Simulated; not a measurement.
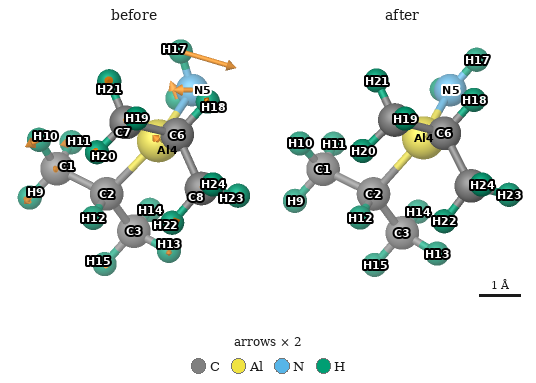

The structure of C6H16AlN (coarse preliminary run) before (left) and after (right) a relaxation, at one scale. The orange arrows give the displacements, 2 times their true length.

Style: ball-and-stick. Shown from a free direction.

The start comes from a force field.

Method: RKS PBE-D4/def2-SVP. Set-up: force threshold 0.03 eV/Å; at most 200 steps.

> Describe what moved and what it gained.

After 7 accepted moves (8 points after the start) the energy has fallen by 82.3 kJ/mol. Largest force component: 3.6 eV/Å at the start, 0.027 eV/Å at the end. The line search rejected the trial step at point 4 of the run, counted from 0. The forces were under the threshold at step 6 (counted from 0), but the run went on from there. An H atom moves most after the best rigid fit: 0.73 Å. Largest moves by element: H 0.73 Å, N 0.26 Å, Al 0.12 Å, C 0.08 Å. Near-neighbour distances that change, for instance: Al–N 1.917 → 1.793 Å, C–H 1.041 → 1.113 Å, Al–C 2.053 → 1.991 Å, Al–C 1.936 → 1.993 Å. Bond angles that change, for instance: Al–N–H 106.5° → 125.0°, Al–N–H 110.5° → 125.6°, H–C–H 113.5° → 107.0°. The run took about 13 s of wall time on a shared GPU.

Hardware used: one NVIDIA H100 GPU, with 4 threads of AMD EPYC 7R13. The host and GPU were shared with other jobs. The program was a development build.
